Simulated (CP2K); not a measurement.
# CH8ClSi3 (SMILES [CH2][SiH2][SiH2][SiH2]Cl): PM6

Aim: the vertical electron affinity of CH8ClSi3 at PM6, from 2 runs. 

The results are computed with CP2K 2026.2.

1 further run of the same task is left out (it didn't finish).

## 1. The molecule

CH8ClSi3 has 13 atoms, charge 0, and is taken as a doublet. As SMILES, `[CH2][SiH2][SiH2][SiH2]Cl`. The coordinates come from a GFN2-xTB relaxation. This is one conformer, not always the lowest.

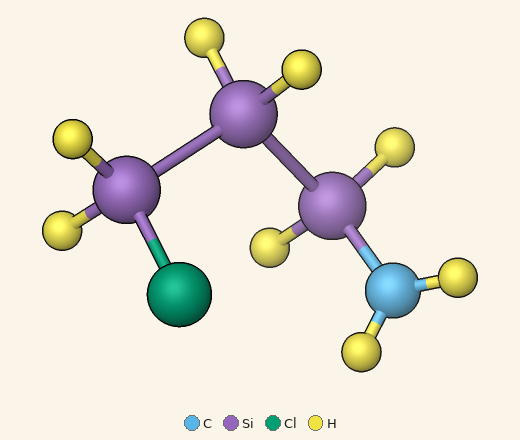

Viewed from a chosen angle; carbon blue, silicon purple, chlorine teal, hydrogen yellow.

## 2. Energy and gradient at PM6

Input file calc.inp:

```
&GLOBAL
 PROJECT calc
 RUN_TYPE ENERGY_FORCE
 PRINT_LEVEL MEDIUM
&END GLOBAL
&FORCE_EVAL
 METHOD QS
 &DFT
  CHARGE 0
  MULTIPLICITY 2
  SPIN_POLARIZED T
  &QS
   METHOD PM6
   EPS_DEFAULT 1.0E-10
   &SE
    &COULOMB
     CUTOFF [angstrom] 50
     RC_RANGE [angstrom] 0
    &END COULOMB
    &EXCHANGE
     CUTOFF [angstrom] 50
     RC_RANGE [angstrom] 0
    &END EXCHANGE
   &END SE
  &END QS
  &POISSON
   PERIODIC NONE
   POISSON_SOLVER ANALYTIC
  &END POISSON
  &SCF
   SCF_GUESS ATOMIC
   EPS_SCF 1.0E-06
   MAX_SCF 30
   &OT ON
    MINIMIZER DIIS
    PRECONDITIONER FULL_ALL
   &END OT
   &OUTER_SCF
    EPS_SCF 1.0E-06
    MAX_SCF 10
   &END OUTER_SCF
  &END SCF
  &PRINT
   &MOMENTS
    PERIODIC F
    REFERENCE COM
    MAX_MOMENT 1
   &END MOMENTS
   &MO_CUBES
    NLUMO 5
    NHOMO -1
    WRITE_CUBE F
   &END MO_CUBES
   &HIRSHFELD OFF
   &END HIRSHFELD
  &END PRINT
 &END DFT
 &SUBSYS
  &CELL
   ABC [angstrom] 21 20.5 21.1
   PERIODIC NONE
  &END CELL
  &COORD
   C     -1.461220     1.413370     1.270170
   Si    -1.323000    -0.380370     1.007260
   Si     0.846660    -0.951960     0.257630
   Si     1.373690    -0.122560    -1.840170
   Cl     1.161190     1.899330    -1.808320
   H     -1.189940     1.885710     2.198430
   H     -1.635290     2.100160     0.459260
   H     -2.257790    -0.846450    -0.028130
   H     -1.591730    -1.121810     2.245280
   H      1.845860    -0.516240     1.247250
   H      1.022220    -2.414400     0.222900
   H      2.733370    -0.353210    -2.332710
   H      0.475990    -0.591570    -2.898860
  &END COORD
  &TOPOLOGY
   &CENTER_COORDINATES
   &END CENTER_COORDINATES
  &END TOPOLOGY
 &END SUBSYS
 &PRINT
  &FORCES ON
  &END FORCES
 &END PRINT
&END FORCE_EVAL
```

Started as:

```
$ OMP_NUM_THREADS=1 cp2k.psmp -i calc.inp -o calc.out
```

The program printed:

```text
CP2K| version string:                                       CP2K version 2026.2
 CP2K| Input file name                                                  calc.inp

 GLOBAL| Basis set file name                                           BASIS_SET
 GLOBAL| Potential file name                                           POTENTIAL
 GLOBAL| Coordinate file name                                      __STD_INPUT__
 GLOBAL| Method name                                                        CP2K
 GLOBAL| Project name                                                       calc
 GLOBAL| Run type                                                   ENERGY_FORCE
 GLOBAL| FFT library                                                       FFTW3
 GLOBAL| Diagonalization library                                       ScaLAPACK
 GLOBAL| Global print level                                               MEDIUM
 GLOBAL| Total number of message passing processes                             1
 GLOBAL| Number of threads for this process                                    1
 GLOBAL| CPU model name                                 Intel(R) Xeon(R) 6975P-C

 CELL| Volume [angstrom^3]:                                          9083.550000
 CELL| Vector a [angstrom]:      21.000     0.000     0.000   |a| =    21.000000
 CELL| Vector b [angstrom]:       0.000    20.500     0.000   |b| =    20.500000
 CELL| Vector c [angstrom]:       0.000     0.000    21.100   |c| =    21.100000
 CELL| Angle (b,c), alpha [degree]:                                    90.000000
 CELL| Angle (a,c), beta  [degree]:                                    90.000000
 CELL| Angle (a,b), gamma [degree]:                                    90.000000
 CELL| Numerically orthorhombic:                                             YES
 CELL| Periodicity                                                          NONE

 GENERATE|  Preliminary Number of Bonds generated:                             0
 GENERATE|  Achieved consistency in connectivity generation.

                                   2008 - 2015

 SEMIEMPIRICAL|                             Coulomb Integral cutoff/taper values
 SEMIEMPIRICAL| Cutoff [a.u.]                                             94.486
 SEMIEMPIRICAL| Taper  [a.u.]                                             94.486
 SEMIEMPIRICAL| Range  [a.u.]                                              0.000

 SEMIEMPIRICAL|                            Exchange Integral cutoff/taper values
 SEMIEMPIRICAL| Cutoff [a.u.]                                             94.486
 SEMIEMPIRICAL| Taper  [a.u.]                                             94.486
 SEMIEMPIRICAL| Range  [a.u.]                                              0.000

 ATOMIC KIND INFORMATION

  1. Atomic kind: C                                     Number of atoms:       1

     Orbital Basis Set                                             Carbon_STO-6G

       Number of orbital shell sets:                                           2
       Number of orbital shells:                                               2
       Number of primitive Cartesian functions:                               12
       Number of Cartesian basis functions:                                    4
       Number of spherical basis functions:                                    4
       Norm type:                                                              2

     AE Potential information for                                         Carbon
       Gaussian exponent of the core charge distribution:               3.373250
       Electronic configuration (s p d ...):                       2   2   0   0

  2. Atomic kind: Si                                    Number of atoms:       3

     Orbital Basis Set                                            Silicon_STO-6G

       Number of orbital shell sets:                                           3
       Number of orbital shells:                                               3
       Number of primitive Cartesian functions:                               18
       Number of Cartesian basis functions:                                   10
       Number of spherical basis functions:                                    9
       Norm type:                                                              2

     AE Potential information for                                        Silicon
       Gaussian exponent of the core charge distribution:               1.623245
       Electronic configuration (s p d ...):                       2   2   0   0

  3. Atomic kind: Cl                                    Number of atoms:       1

     Orbital Basis Set                                           Chlorine_STO-6G

       Number of orbital shell sets:                                           3
       Number of orbital shells:                                               3
       Number of primitive Cartesian functions:                               18
       Number of Cartesian basis functions:                                   10
       Number of spherical basis functions:                                    9
       Norm type:                                                              2

     AE Potential information for                                       Chlorine
       Gaussian exponent of the core charge distribution:               2.040608
       Electronic configuration (s p d ...):                       2   5   0   0

  4. Atomic kind: H                                     Number of atoms:       8

     Orbital Basis Set                                           Hydrogen_STO-6G

       Number of orbital shell sets:                                           1
       Number of orbital shells:                                               1
       Number of primitive Cartesian functions:                                6
       Number of Cartesian basis functions:                                    1
       Number of spherical basis functions:                                    1
       Norm type:                                                              2

     AE Potential information for                                       Hydrogen
       Gaussian exponent of the core charge distribution:              12.500000
       Electronic configuration (s p d ...):                       1   0   0   0

 MOLECULE KIND INFORMATION

 All atoms are their own molecule, skipping detailed information

 TOTAL NUMBERS AND MAXIMUM NUMBERS

  Total number of            - Atomic kinds:                                   4
                             - Atoms:                                         13
                             - Shell sets:                                    22
                             - Shells:                                        22
                             - Primitive Cartesian functions:                132
                             - Cartesian basis functions:                     52
                             - Spherical basis functions:                     48

  Maximum angular momentum of the orbital basis functions:                     2

 MODULE QUICKSTEP: ATOMIC COORDINATES IN ANGSTROM

   Atom Kind Element         X             Y             Z       Z(eff)     Mass
      1    1 C     6      8.800990     11.820490     12.146960   4.0000  12.0107
      2    2 Si   14      8.939210     10.026750     11.884050   4.0000  28.0855
      3    2 Si   14     11.108870      9.455160     11.134420   4.0000  28.0855
[... 9 lines of this table left out ...]
     13    4 H     1     10.738200      9.815550      7.977930   1.0000   1.0079

 SCF PARAMETERS         Density guess:                                    ATOMIC
                        --------------------------------------------------------
                        max_scf:                                              30
                        max_scf_history:                                       0
                        max_diis:                                              4
                        --------------------------------------------------------
                        eps_scf:                                        1.00E-06
                        eps_scf_history:                                0.00E+00
                        eps_diis:                                       0.00E+00
                        eps_eigval:                                     1.00E-05
                        --------------------------------------------------------
                        level_shift [a.u.]:                             0.000000
                        --------------------------------------------------------
                        Outer loop SCF in use
                        No variables optimised in outer loop
                        eps_scf                                         1.00E-06
                        max_scf                                               10
                        No outer loop optimization
                        step_size                                       5.00E-01

 PW_GRID| Information for grid number                                          1
 PW_GRID| Cutoff [a.u.]                                                      1.0
 PW_GRID| spherical cutoff:                                                   NO
 PW_GRID|   Bounds   1             -9       8                Points:          18
 PW_GRID|   Bounds   2             -9       8                Points:          18
 PW_GRID|   Bounds   3             -9       8                Points:          18
 PW_GRID| Volume element (a.u.^3)   10.51         Volume (a.u.^3)     61298.8346
 PW_GRID| Grid span                                                    FULLSPACE

 POISSON| Solver                                                        ANALYTIC
 POISSON| Periodicity                                                       NONE

 Extrapolation method: initial_guess

 Spin 1

 Number of electrons:                                                         16
 Number of occupied orbitals:                                                 16
 Number of molecular orbitals:                                                16

 Spin 2

 Number of electrons:                                                         15
 Number of occupied orbitals:                                                 15
 Number of molecular orbitals:                                                15

 Number of orbital functions:                                                 48
 Number of independent orbital functions:                                     48

 SCF WAVEFUNCTION OPTIMIZATION

  ----------------------------------- OT ---------------------------------------
  Minimizer      : DIIS                : direct inversion
                                         in the iterative subspace
                                         using   7 DIIS vectors
                                         safer DIIS on
  Preconditioner : FULL_ALL            : diagonalization, state selective
  Precond_solver : DEFAULT
  stepsize       :    0.15000000                  energy_gap     :    0.08000000
  eps_taylor     :   0.10000E-15                  max_taylor     :             4
  ----------------------------------- OT ---------------------------------------

  Step     Update method      Time    Convergence         Total energy    Change
  ------------------------------------------------------------------------------
     1 OT DIIS     0.15E+00    0.0     0.10761338       -20.5216268094 -2.05E+01
     2 OT DIIS     0.15E+00    0.0     0.09938271       -22.9997842738 -2.48E+00
     3 OT DIIS     0.15E+00    0.0     0.07245289       -24.1261946516 -1.13E+00
[... 26 lines of this table left out ...]
    30 OT DIIS     0.15E+00    0.0     0.00018787       -25.8626974986 -3.04E-05

  Leaving inner SCF loop after reaching    30 steps.

  Core-core repulsion energy [eV]:                           1691.15696836101233
  Core Hamiltonian energy [eV]:                             -1065.45520413851204
  Two-electron integral energy [eV]:                        -2658.92310684681433
  Electronic energy [eV]:                                   -2394.91675756191898

  Total energy [eV]:                                         -703.75978920090699

  Atomic reference energy [eV]:                               704.21459466754379
  Heat of formation [kcal/mol]:                                10.48806404855570

  outer SCF iter =    1 RMS gradient =   0.19E-03 energy =        -25.8626974986

  ----------------------------------- OT ---------------------------------------
  Minimizer      : DIIS                : direct inversion
                                         in the iterative subspace
                                         using   7 DIIS vectors
                                         safer DIIS on
  Preconditioner : FULL_ALL            : diagonalization, state selective
  Precond_solver : DEFAULT
  stepsize       :    0.15000000                  energy_gap     :    0.08000000
  eps_taylor     :   0.10000E-15                  max_taylor     :             4
  ----------------------------------- OT ---------------------------------------

  Step     Update method      Time    Convergence         Total energy    Change
  ------------------------------------------------------------------------------
     1 OT DIIS     0.15E+00    0.0     0.00064035       -25.8627206635 -2.32E-05
     2 OT DIIS     0.15E+00    0.0     0.00050213       -25.8628022603 -8.16E-05
     3 OT DIIS     0.15E+00    0.0     0.00009979       -25.8629342315 -1.32E-04
[... 4 lines of this table left out ...]
     8 OT DIIS     0.15E+00    0.0     0.00000070       -25.8629423299 -4.88E-09

  *** SCF run converged in     8 steps ***

  Core-core repulsion energy [eV]:                           1691.15696836101233
  Core Hamiltonian energy [eV]:                             -1065.29984157929357
  Two-electron integral energy [eV]:                        -2659.24715636124574
  Electronic energy [eV]:                                   -2394.92341975991667

  Total energy [eV]:                                         -703.76645139890422

  Atomic reference energy [eV]:                               704.21459466754379
  Heat of formation [kcal/mol]:                                10.33443010080316

  outer SCF iter =    2 RMS gradient =   0.70E-06 energy =        -25.8629423299
  outer SCF loop converged in   2 iterations or   38 steps

 POPULATION ANALYSIS

 # Atom  Element  Kind  Atomic population (alpha,beta)   Net charge  Spin moment
      1     C        1           2.778226     1.758009    -0.536235     1.020217
      2     Si       2           1.894475     1.904130     0.201395    -0.009655
      3     Si       2           2.019485     1.979688     0.000827     0.039797
[... 9 lines of this table left out ...]
     13     H        4           0.510970     0.510887    -0.021857     0.000084
 # Total charge and spin        16.000000    15.000000     0.000000

 SE_DIPOLE| Dipole type                                             non-periodic
 SE_DIPOLE| Moment [a.u.]           0.04021571       0.41092898      -0.20177269
 SE_DIPOLE| Moment [Debye]          0.10221813       1.04447720      -0.51285497
 SE_DIPOLE| Derivative [a.u.]       0.00000000       0.00000000       0.00000000

 *** WARNING in qs_scf_post_se.F:140 :: Printing of MO cube files not ***
 *** implemented for Semi-Empirical method.                           ***

 ENERGY| Total FORCE_EVAL ( QS ) energy [hartree]            -25.862942330101127

 FORCES| Atomic forces [hartree/bohr]
 FORCES|   Atom     x               y               z               |f|
 FORCES|      1  7.05850842E-03  2.10099109E-03 -1.30702568E-03   7.47964042E-03
 FORCES|      2  2.78843390E-02 -1.19971554E-02 -1.31572180E-02   3.30844447E-02
 FORCES|      3 -2.35328102E-02  2.19117413E-02 -1.65358934E-02   3.61573413E-02
[... 10 lines of this table left out ...]
 FORCES| Sum    -5.51642065E-16  4.71844785E-16  4.51028104E-16
 FORCES| Total atomic force                                       8.54618523E-16

 MEMORY| Estimated peak process memory [MiB]                                 190

 -------------------------------------------------------------------------------
 ----                             MULTIGRID INFO                            ----
 -------------------------------------------------------------------------------
 total grid count     :          2970              cutoff [a.u.]            1.00

 -------------------------------------------------------------------------------
 -                                                                             -
 -                                T I M I N G                                  -
 -                                                                             -
 -------------------------------------------------------------------------------
 SUBROUTINE                       CALLS  ASD         SELF TIME        TOTAL TIME
                                MAXIMUM       AVERAGE  MAXIMUM  AVERAGE  MAXIMUM
 CP2K                                 1  1.0    0.005    0.005    0.776    0.776
 qs_forces                            1  2.0    0.000    0.000    0.764    0.764
 qs_energies                          1  3.0    0.000    0.000    0.752    0.752
 scf_env_do_scf                       1  4.0    0.000    0.000    0.746    0.746
 scf_env_do_scf_inner_loop           38  5.0    0.002    0.002    0.714    0.714
 qs_scf_new_mos                      38  6.0    0.000    0.000    0.633    0.633
 qs_scf_loop_do_ot                   38  7.0    0.000    0.000    0.633    0.633
 ot_scf_mini                         38  8.0    0.001    0.001    0.604    0.604
 dbcsr_multiply_generic            1646 11.2    0.031    0.031    0.553    0.553
 ot_mini                             38  9.0    0.000    0.000    0.404    0.404
 qs_ot_get_derivative                76 10.0    0.000    0.000    0.313    0.313
 make_m2s                          3292 12.2    0.016    0.016    0.269    0.269
 qs_ot_get_derivative_diag           58 11.0    0.001    0.001    0.189    0.189
 make_images                       3292 13.2    0.037    0.037    0.171    0.171
 qs_ot_get_p                         80  8.9    0.000    0.000    0.149    0.149
 -------------------------------------------------------------------------------

 -------------------------------------------------------------------------------
```

Wall time 1.7 s (1 thread of Intel Xeon 6975P-C (Granite Rapids), shared host); peak memory 0.19 GiB.

(Part 1 of 2 ends here.)
